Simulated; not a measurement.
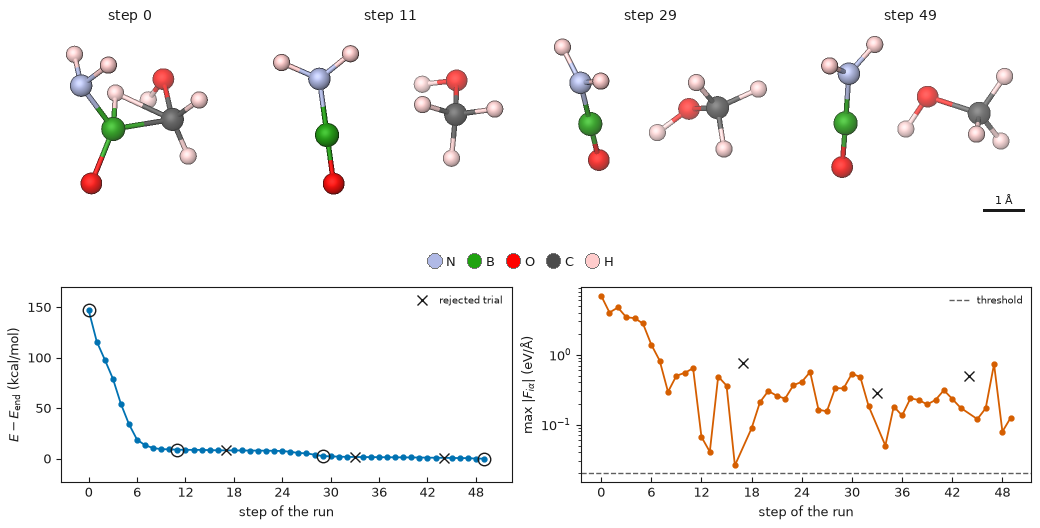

Frames of a relaxation of CH6BNO2, marked on the history of the run. The picture is a ball-and-stick view, seen from a free direction.

The run was meant to prepare an end point of a later path (hydrogen shift) calculation, from a guessed geometry; whether the relaxed structure still is that end point isn't judged here.

All numbers below come from an electronic-structure code, UKS B3LYP-D4/def2-SVP.

The input:
```yaml
crystal:
  periodic: [false, false, false]
  atoms:
    - { symbol: "N", position_ang: [-1.2983, -0.1522, 1.1427] }
    - { symbol: B, position_ang: [0.0815, -0.2275, 0.6266] }
    - { symbol: O, position_ang: [0.9762, -1.1459, 1.2681] }
    - { symbol: C, position_ang: [0.6618, 0.6803, -0.5983] }
    - { symbol: O, position_ang: [-0.1658, 0.3861, -1.7595] }
    - { symbol: H, position_ang: [-1.5054, 0.9093, 1.3838] }
    - { symbol: H, position_ang: [-1.9516, -0.3247, 0.3323] }
    - { symbol: H, position_ang: [-0.5584, -0.21116, -0.35277] }
    - { symbol: H, position_ang: [0.4639, 1.756, -0.2859] }
    - { symbol: H, position_ang: [1.6717, 0.4868, -0.7588] }
    - { symbol: H, position_ang: [0.1886, -0.443, -2.1111] }
magnetization:
  spin_polarized: true
basis:
  gaussian: { orbitals: def2-SVP }
hamiltonian:
  xc: b3lyp
  dispersion: d4
relax:
  f_tol: 0.02
  max_steps: 50
output:
  orbitals: {}
```

Command:
```bash
dft run input.yaml --threads 2 --pin off --max-ram 3072MiB --backend cpu --events-out ev --progress --plain --runs-dir out
```

### Describe the path.

The relaxation stopped without meeting its thresholds, so the last structure isn't shown to be converged. It used up its limit of 50 steps. The atom that moves furthest after the best rigid fit is H8 (2.33 Å). Largest moves by element: H 2.33 Å, B 1.18 Å, O 0.97 Å, C 0.75 Å, N 0.42 Å. Among the contacts that change: B2–H8 1.170 → 3.212 Å, B2–C4 1.631 → 3.459 Å, C4–H8 1.531 → 1.108 Å, B2–O3 1.434 → 1.219 Å. Bonds break, among them: B2–C4 (1.63 → 3.46 Å), B2–H8 (1.17 → 3.21 Å). Among the angles between lasting bonds that change: N1–B2–O3 117.4° → 179.2°, B2–N1–H6 107.4° → 123.6°, H6–N1–H7 102.0° → 116.6°. The energy falls by 146.7 kcal/mol in 46 accepted moves (49 points after the start). The largest force component goes from 7 to 0.13 eV/Å. The line search rejected the trial steps at points 17, 33, 44 of the run, counted from 0. The run took 68 s on 2 threads of AMD EPYC 9R45 (Zen 5), with other jobs on the host, peak memory 0.3 GiB. From step 0 to 11: H7 moves most (1.60 Å), energy −137.8 kcal/mol. From step 11 to 29: O3 moves most (1.52 Å), energy −6.31 kcal/mol. From step 29 to 49: H atoms move most (1.25 Å), energy −2.57 kcal/mol.

| step | E − E(0), kcal/mol | largest force component, eV/Å | note |
| --- | --- | --- | --- |
| 0 | 0.00 | 6.9932 |  |
| 1 | -30.81 | 4.0097 |  |
| 2 | -48.82 | 4.7347 |  |
| 3 | -67.57 | 3.4398 |  |
| 4 | -92.67 | 3.3295 |  |
| 5 | -112.74 | 2.7935 |  |
| 6 | -128.01 | 1.3929 |  |
| 7 | -133.50 | 0.8243 |  |
| 8 | -136.27 | 0.2937 |  |
| 9 | -137.32 | 0.4995 |  |
| 10 | -137.54 | 0.5493 |  |
| 12 | -138.02 | 0.0666 |  |
| 14 | -138.07 | 0.4865 |  |
| 16 | -138.50 | 0.0261 |  |
| 18 | -138.59 | 0.0888 |  |
| 20 | -138.71 | 0.3027 |  |
| 22 | -138.86 | 0.2348 |  |
| 24 | -139.21 | 0.4085 |  |
| 26 | -141.17 | 0.1636 |  |
| 28 | -142.88 | 0.3329 |  |
| 31 | -144.73 | 0.4789 |  |
| 33 | -144.89 | 0.2850 | rejected |
| 35 | -145.20 | 0.1812 |  |
| 37 | -145.36 | 0.2369 |  |
| 39 | -145.49 | 0.1941 |  |
| 41 | -145.62 | 0.3105 |  |
| 43 | -145.84 | 0.1738 |  |
| 45 | -146.03 | 0.1197 |  |
| 47 | -146.20 | 0.7318 |  |
| 49 | -146.72 | 0.1259 |  |
